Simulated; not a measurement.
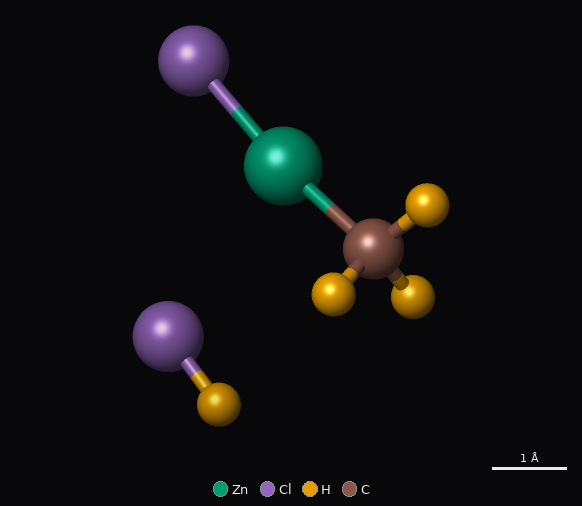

Ball-and-stick drawing of a structure.

Computed geometry: PBE0-D4/def2-TZVP optimisation.

Which formula does it have?

CH4Cl2Zn, 8 atoms: 1 carbon, 4 hydrogen, 2 chlorine and 1 zinc. Judged by distances it falls into 2 fragments: CH3ClZn, HCl.

How many sets of symmetry-equivalent atoms are there?

7: 1 Zn, 1 Cl, 1 Cl, 1 H, 1 C, 1 H, 2 H.

Give the symmetry (Schoenflies symbol).

Cs.

How many bonds of each kind are drawn?

3 C–H, 1 C–Zn, 1 Cl–Zn, 1 Cl–H. Sticks follow a distance rule.

Run time: the PBE0-D4/def2-TZVP run behind this (8 atoms in its input) took 2.6 min of wall time on 8 threads of Intel Xeon at 2.5 GHz. The host was shared, so the time is rough. The program was a development build.
